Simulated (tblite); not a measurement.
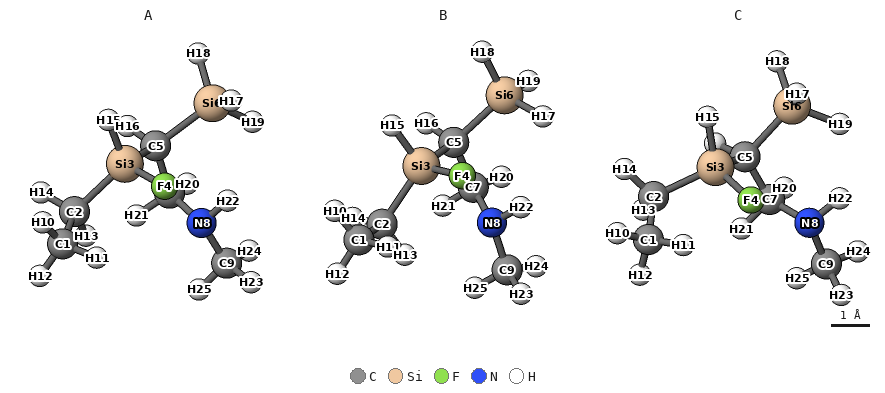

3 geometries from one relaxation of C5H16FNSi2, in shuffled order. Style: ball-and-stick. Shown at a tilt.

The calculation used tblite, GFN2-xTB geometry optimisation, gas phase. 

**Put them in the order of the run, from the start to the converged end.**

C, A, B. They are steps 0, 66, 194, at +119.4 kJ/mol, +17.2 kJ/mol relative to the last. The energy falls by 119.4 kJ/mol in 194 geometry steps. The largest move after the best rigid fit is that of H14, 2.00 Å. By element the largest moves are H 2.00 Å, C 1.02 Å, F 0.68 Å, N 0.60 Å, Si 0.35 Å. Among the contacts that change: Si3–N8 3.341 → 2.789 Å, Si3–F4 1.684 → 1.622 Å, C5–C7 1.466 → 1.526 Å, C2–Si3 1.845 → 1.896 Å. Bond angles that change, for instance: C5–C7–N8 118.8° → 107.4°, Si3–C5–C7 117.2° → 108.0°, C7–N8–C9 106.8° → 114.2°. Among other motions, groups turn about C1–C2 by about 60°, C5–Si6 by about 55°, C2–Si3 by about 55°. Cost: 3.8 s on 1 thread of Arm Neoverse N1 (shared host).
